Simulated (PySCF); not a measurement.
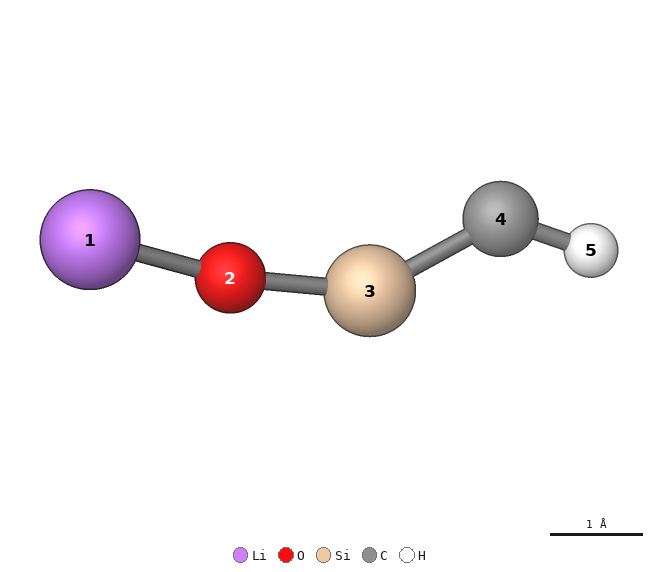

Computed geometry: PBE0-D4/def2-TZVP optimisation. No frequency run is at hand to confirm it as a minimum.

What are the angles Li1–O2–Si3, O2–Si3–C4, Si3–C4–H5?

```
     angle  degrees
Li1–O2–Si3    170.4
 O2–Si3–C4    146.2
 Si3–C4–H5    132.7
```

Time and hardware: the PBE0-D4/def2-TZVP run behind this (5 atoms in its input) needed 39 s of wall time on 2 threads of AMD EPYC 7B13. The host was shared with other jobs.
